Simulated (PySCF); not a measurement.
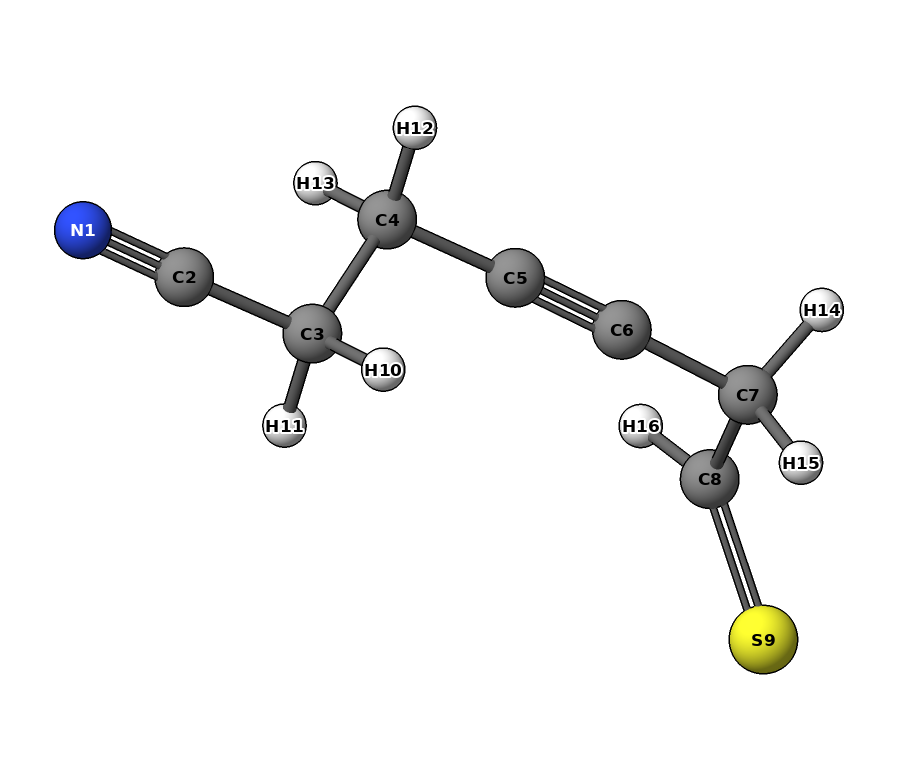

The questions are on ESP-fitted charges. Computed geometry: GFN2-xTB optimisation. No frequency run is at hand to confirm it as a minimum. Level of theory: PBE0/pcSseg-1, gas phase (PySCF 2.14.0).

Q: Which atom carries the highest charge (most positive or least negative)?

A: C2 (0.26 e).

Q: And the lowest?

A: N1 (−0.44 e).

Give the ESP-fitted charges atom by atom.

```tsv
atom	value (e)
N1	−0.44
C2	0.26
C3	−0.04
C4	0.11
C5	−0.26
C6	−0.11
C7	0.20
C8	−0.06
S9	−0.17
H10	0.09
H11	0.10
H12	0.07
H13	0.07
H14	0.06
H15	0.01
H16	0.11
```

Run time: the PBE0/pcSseg-1 NMR shielding run behind this (16 atoms in its input) took 55 s on one thread of Arm Neoverse N1, with a peak memory of 0.94 GiB. The host was shared with other jobs, which can slow a run.
